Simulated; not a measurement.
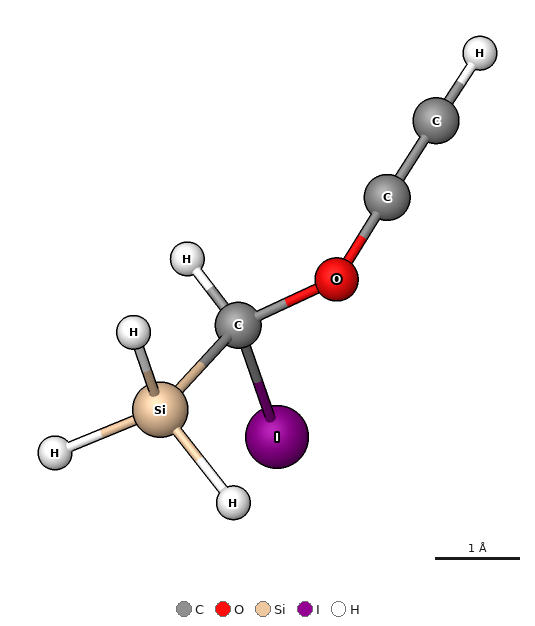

Figure 1. The structure as given in the input (ball-and-stick view, seen at an oblique angle).

# Nudged elastic band of C3H5IOSi

The run: nudged elastic band of C3H5IOSi. Method and program: RKS B3LYP/def2-SVP.

One setting was made poor on purpose. It belongs to a series of runs on one base structure; here: band between the two ends.

What the program printed
```
Engine: dft, x86_64-unknown-linux-gnu
Functional definition: B3LYP
  parameter a0 = 0.2
  parameter ax = 0.72
  parameter ac = 0.81
  exchange = (1 - a0 - ax)*slater_x + ax*b88_x + a0*exact_x
  correlation = (1 - ac)*vwn_rpa_c + ac*lyp_c
1462 factors; integrals over basis functions are off by at most 2.8e-4 eV
mean field evaluation 1: about -21206.5454 eV, gradient 4.4e1 eV
mean field evaluation 2: about -21203.9479 eV, gradient 5.1e1 eV
mean field evaluation 4: about -21211.3856 eV, gradient 4.6e0 eV
mean field evaluation 8: about -21211.4757 eV, gradient 5.7e-1 eV
mean field evaluation 16: about -21211.4766 eV, gradient 2.8e-5 eV
mean field -21211.47657007 eV, -779.5073862949 hartree, gradient 2.8e-5 eV, S^2 0.000000; 0 other end points of the search recorded, 0 dependent functions left out
the calculation of the forces begins
reference -21211.47685616 eV, -779.5073968085 hartree; 35, 35 occupied and 90, 90 virtual orbitals, 1462 factors
1462 factors; integrals over basis functions are off by at most 4.7e-4 eV
mean field evaluation 32: about -21211.4395 eV, gradient 5.3e-4 eV
mean field -21211.43946645 eV, -779.5060227619 hartree, gradient 2.9e-5 eV, S^2 0.000000; 0 other end points of the search recorded, 0 dependent functions left out
[... from here on the field's lines of each further geometry are left out, up to the last ...]
NEB iter   1: max|band force component| = 1.403e0 eV/Å  barrier→ = 0.5983 eV  barrier← = 0.5612 eV  Δτ_max = 0.1975 Å  (206 SCF iters)
NEB iter   2: max|band force component| = 8.462e-1 eV/Å  barrier→ = 0.4073 eV  barrier← = 0.3702 eV  Δτ_max = 0.0743 Å  (166 SCF iters)
NEB iter   3: max|band force component| = 5.776e-1 eV/Å  barrier→ = 0.3390 eV  barrier← = 0.3019 eV  Δτ_max = 0.2000 Å  (165 SCF iters)
the calculation of the forces begins
reference -21211.39611958 eV, -779.5044297939 hartree; 35, 35 occupied and 90, 90 virtual orbitals, 1462 factors
1462 factors; integrals over basis functions are off by at most 3.7e-4 eV
mean field evaluation 320: about -21211.2200 eV, gradient 1.5e-2 eV
mean field -21211.21995545 eV, -779.4979558815 hartree, gradient 1.4e-5 eV, S^2 0.000000; 1 other end points of the search recorded, 0 dependent functions left out
the calculation of the forces begins
reference -21211.22023850 eV, -779.4979662833 hartree; 35, 35 occupied and 90, 90 virtual orbitals, 1462 factors
NEB iter   4: max|band force component| = 4.220e-1 eV/Å  barrier→ = 0.2566 eV  barrier← = 0.2195 eV  CI = image 3  Δτ_max = 0.0000 Å  (316 SCF iters)
```

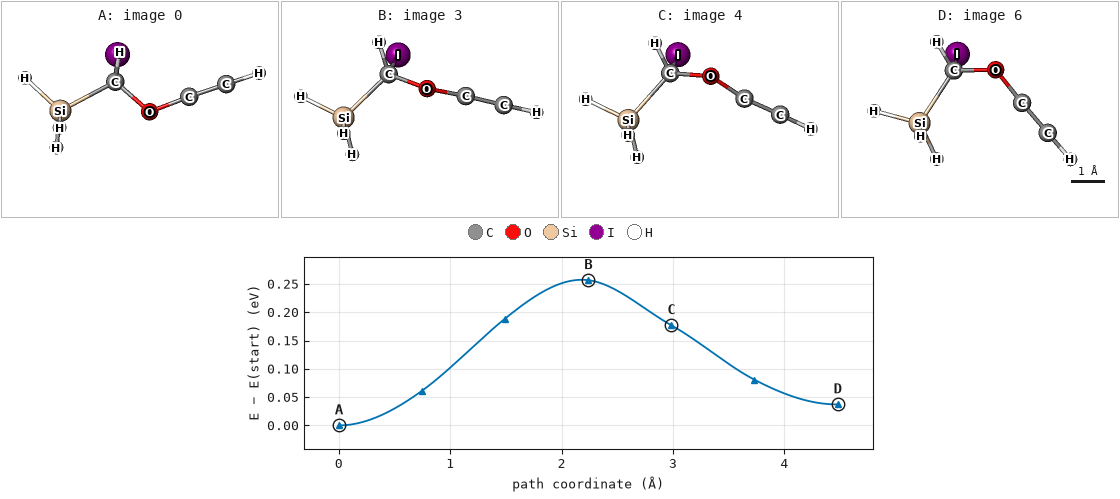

Figure 2. Images of the last band (counted from 0; ball-and-stick, seen at a tilt) above the energy along the path; the line is a cubic interpolation that uses the forces. The highest image is number 3, 0.257 eV above the start and 0.220 eV above the end (the climbing image); the end lies 0.037 eV above the start. The path is 4.48 Å long. The band converged in 4 iterations.

```
Total energy: -21211.22023850 eV, -779.4979662833 hartree
Atom 0 at     2.197671    -1.287581     1.708165 Å, force    -0.414835     0.033220    -0.157581 eV/Å
Atom 1 at     1.482912    -0.909425     0.799542 Å, force     0.260427     0.084029    -0.066162 eV/Å
Atom 2 at     0.933789    -0.423234    -0.277438 Å, force     0.206805    -0.160569     0.176668 eV/Å
Atom 3 at    -0.450380    -0.386265    -0.608839 Å, force    -0.286136    -0.275277     0.192174 eV/Å
Atom 4 at    -1.012903     1.434009    -0.804609 Å, force    -0.086550     0.071901     0.058786 eV/Å
Atom 5 at    -1.789464    -1.503996     0.777098 Å, force     0.136005     0.172764    -0.068611 eV/Å
Atom 6 at     2.752263    -1.652284     2.552985 Å, force    -0.022706     0.034146    -0.078601 eV/Å
Atom 7 at    -0.600762    -0.976091    -1.525099 Å, force     0.196137     0.076844    -0.046068 eV/Å
Atom 8 at    -1.190837     2.047917     0.538136 Å, force     0.038580     0.002084    -0.020886 eV/Å
Atom 9 at     0.036305     2.157815    -1.576710 Å, force    -0.000254    -0.020700    -0.004764 eV/Å
Atom 10 at    -2.292993     1.442237    -1.562729 Å, force    -0.027473    -0.018441     0.015045 eV/Å
Dipole moment:    -0.156533     0.112445    -0.167584 e Å
this run last wrote the band of iteration 4 to [file]
```

The last band as extended XYZ (Å, eV, eV/Å)
```
11
Properties=species:S:1:pos:R:3:forces:R:3 image=0 energy=-21211.47657
C     2.2660   -1.7789    1.2212    0.0007  -0.0001  -0.0008
C     1.4905   -0.8936    0.9412    0.0007  -0.0008   0.0004
O     0.6859    0.0928    0.6555    0.0000   0.0000  -0.0001
C    -0.4058   -0.1476   -0.2061   -0.0013   0.0011   0.0021
Si   -1.0708    1.5285   -0.8490    0.0002  -0.0009  -0.0006
I    -2.0523   -1.2468    0.8310   -0.0003   0.0003  -0.0003
H     2.9495   -2.5641    1.4782   -0.0003   0.0003   0.0005
H    -0.1209   -0.8509   -1.0021    0.0012  -0.0012  -0.0014
H    -1.5367    2.3404    0.3035   -0.0004   0.0009   0.0007
H     0.0416    2.2227   -1.5591    0.0000   0.0001  -0.0001
H    -2.1815    1.2407   -1.7939   -0.0004   0.0003  -0.0003
11
Properties=species:S:1:pos:R:3:forces:R:3 image=1 energy=-21211.41541
C     2.2888   -1.6408    1.4248   -0.1298  -0.0377  -0.1237
C     1.4825   -0.9250    0.8717    0.0762   0.1064   0.1544
O     0.7124    0.0137    0.3949    0.0500  -0.0557   0.0739
C    -0.4394   -0.2365   -0.3768    0.0222  -0.0541   0.0026
Si   -1.0741    1.5051   -0.8566   -0.0818  -0.0054   0.0003
I    -2.0166   -1.3534    0.7566    0.0716   0.0700  -0.0442
H     2.9792   -2.2959    1.9192   -0.0079  -0.0365  -0.0543
H    -0.2266   -0.9217   -1.2119    0.0349   0.0105   0.0537
H    -1.3820    2.2206    0.4079   -0.0106   0.0311  -0.0277
H     0.0220    2.1947   -1.5950   -0.0150   0.0010  -0.0148
H    -2.2807    1.3823   -1.7143   -0.0099  -0.0296  -0.0203
11
Properties=species:S:1:pos:R:3:forces:R:3 image=2 energy=-21211.28771
C     2.2422   -1.4822    1.5940   -0.3059  -0.0403  -0.2164
C     1.4921   -0.9226    0.8195    0.1386   0.2651   0.0163
O     0.8365   -0.0901    0.0503    0.2419  -0.3168   0.3352
C    -0.4350   -0.3056   -0.5254   -0.1939  -0.3456   0.0515
Si   -1.0572    1.4680   -0.8488   -0.2031   0.1246  -0.0085
I    -1.8785   -1.4373    0.7764    0.1635   0.2246  -0.0644
H     2.8515   -2.0186    2.2973   -0.0188  -0.0117  -0.0874
H    -0.3978   -0.9935   -1.3862    0.2187   0.1084   0.0526
H    -1.2594    2.0971    0.4823    0.0033   0.0429  -0.0409
H    -0.0038    2.1900   -1.6167   -0.0079  -0.0163  -0.0131
H    -2.3249    1.4380   -1.6221   -0.0363  -0.0350  -0.0249
11
Properties=species:S:1:pos:R:3:forces:R:3 image=3 energy=-21211.21996
C     2.1977   -1.2876    1.7082   -0.4148   0.0332  -0.1576
C     1.4829   -0.9094    0.7995    0.2604   0.0840  -0.0662
O     0.9338   -0.4232   -0.2774    0.2068  -0.1606   0.1767
C    -0.4504   -0.3863   -0.6088   -0.2861  -0.2753   0.1922
Si   -1.0129    1.4340   -0.8046   -0.0866   0.0719   0.0588
I    -1.7895   -1.5040    0.7771    0.1360   0.1728  -0.0686
H     2.7523   -1.6523    2.5530   -0.0227   0.0341  -0.0786
H    -0.6008   -0.9761   -1.5251    0.1961   0.0768  -0.0461
H    -1.1908    2.0479    0.5381    0.0386   0.0021  -0.0209
H     0.0363    2.1578   -1.5767   -0.0003  -0.0207  -0.0048
H    -2.2930    1.4422   -1.5627   -0.0275  -0.0184   0.0150
11
Properties=species:S:1:pos:R:3:forces:R:3 image=4 energy=-21211.29963
C     2.1509   -1.0484    1.7401   -0.4241   0.1661  -0.2014
C     1.4530   -0.8707    0.7599    0.2632  -0.1877  -0.1699
O     0.8952   -0.8364   -0.4252    0.0721   0.0422   0.3453
C    -0.4513   -0.4770   -0.6540   -0.1264  -0.1993   0.1222
Si   -0.9204    1.3863   -0.7294   -0.0367   0.0074   0.0890
I    -1.8796   -1.5899    0.6760    0.1000   0.1430  -0.0954
H     2.6921   -1.2097    2.6543   -0.0129   0.0806  -0.0733
H    -0.6944   -0.9238   -1.6249    0.0767  -0.0060  -0.0929
H    -1.1274    1.9832    0.6156    0.0702  -0.0198   0.0070
H     0.1374    2.1211   -1.4837    0.0172  -0.0477   0.0376
H    -2.1898    1.4085   -1.5081    0.0007   0.0213   0.0318
11
Properties=species:S:1:pos:R:3:forces:R:3 image=5 energy=-21211.39584
C     2.0551   -0.7924    1.7400   -0.2838   0.0549  -0.1958
C     1.3904   -0.8593    0.7263    0.2085  -0.0596  -0.0743
O     0.8313   -1.0386   -0.4431    0.0221   0.0258   0.2065
C    -0.4738   -0.5889   -0.7227   -0.0686  -0.0441   0.1292
Si   -0.8299    1.2995   -0.6640   -0.0131   0.0362   0.0696
I    -2.0110   -1.6668    0.5148    0.0667   0.0735  -0.0749
H     2.6025   -0.7291    2.6615   -0.0317   0.0245  -0.0433
H    -0.6955   -0.9644   -1.7275    0.0567  -0.0638  -0.0509
H    -0.9999    1.7973    0.7246    0.0428  -0.0200   0.0051
H     0.2847    2.0174   -1.3497    0.0074  -0.0400   0.0143
H    -2.0883    1.4685   -1.4397   -0.0071   0.0125   0.0143
11
Properties=species:S:1:pos:R:3:forces:R:3 image=6 energy=-21211.43947
C     1.8960   -0.4659    1.7489    0.0085   0.0045   0.0033
C     1.3333   -0.8223    0.7386   -0.0085  -0.0107   0.0041
O     0.7755   -1.2365   -0.3642   -0.0082   0.0049   0.0074
C    -0.4848   -0.7230   -0.7365    0.0019   0.0034  -0.0090
Si   -0.7125    1.1866   -0.6641   -0.0027   0.0111  -0.0032
I    -2.1420   -1.6749    0.4312    0.0091  -0.0079   0.0020
H     2.3912   -0.1537    2.6475   -0.0044  -0.0011  -0.0062
H    -0.6633   -1.1121   -1.7458   -0.0024  -0.0020   0.0002
H    -0.8281    1.6631    0.7361    0.0011  -0.0006  -0.0089
H     0.4584    1.8142   -1.3431   -0.0045  -0.0012   0.0034
H    -1.9582    1.4675   -1.4280    0.0102  -0.0005   0.0067
```

This output came from the following input.

Input
```yaml
crystal:
  periodic: [false, false, false]
  atoms:
    - { symbol: C, position_ang: [2.266013, -1.778892, 1.221236] }
    - { symbol: C, position_ang: [1.49054, -0.893638, 0.941151] }
    - { symbol: O, position_ang: [0.685913, 0.092755, 0.655546] }
    - { symbol: C, position_ang: [-0.405809, -0.147636, -0.2061] }
    - { symbol: Si, position_ang: [-1.070804, 1.528479, -0.849031] }
    - { symbol: I, position_ang: [-2.052286, -1.246823, 0.830968] }
    - { symbol: H, position_ang: [2.949497, -2.564107, 1.47822] }
    - { symbol: H, position_ang: [-0.120932, -0.850899, -1.002085] }
    - { symbol: H, position_ang: [-1.536666, 2.340411, 0.303512] }
    - { symbol: H, position_ang: [0.041649, 2.222742, -1.559059] }
    - { symbol: H, position_ang: [-2.181514, 1.240709, -1.793857] }
basis:
  gaussian: { orbitals: def2-SVP }
hamiltonian:
  xc: b3lyp
neb:
  order_check: false
  images: 5
  f_tol: 0.5
  max_iterations: 38
  initial_path: idpp
  final_atoms:
    - { symbol: C, position_ang: [2.04763753, -0.84583498, 1.40238275] }
    - { symbol: C, position_ang: [1.2933922, -1.04826852, 0.47798971] }
    - { symbol: O, position_ang: [0.52146562, -1.301988, -0.54116886] }
    - { symbol: C, position_ang: [-0.69052391, -0.593958, -0.68332917] }
    - { symbol: Si, position_ang: [-0.62029441, 1.31879579, -0.48282963] }
    - { symbol: I, position_ang: [-2.27606455, -1.38791093, 0.68467017] }
    - { symbol: H, position_ang: [2.71264833, -0.66974735, 2.2251462] }
    - { symbol: H, position_ang: [-1.07385701, -0.88192514, -1.66931068] }
    - { symbol: H, position_ang: [-0.45294519, 1.70608608, 0.9394262] }
    - { symbol: H, position_ang: [0.51522029, 1.8249719, -1.30763616] }
    - { symbol: H, position_ang: [-1.91107791, 1.82288016, -1.02483952] }
```

Launch command:
```bash
dft run input.yaml --threads 2 --pin off --max-ram 3072MiB --backend cpu --events-out ev --progress --plain --runs-dir out
```

Summary

| quantity | value |
| --- | --- |
| outcome | converged |
| highest image above the start | 0.257 eV |
| highest image above the end | 0.220 eV |
| hardware | 2 threads of Intel Xeon @ 2.90GHz (Ice Lake), 16 GiB of memory available, shared host |
| wall time | 2.2 min (CPU time 4.3 min) |
| peak memory | 0.4 GiB |

Notes

A deliberately poor setting: loose force. Whether the highest image is a saddle point, and of what order, was not checked.
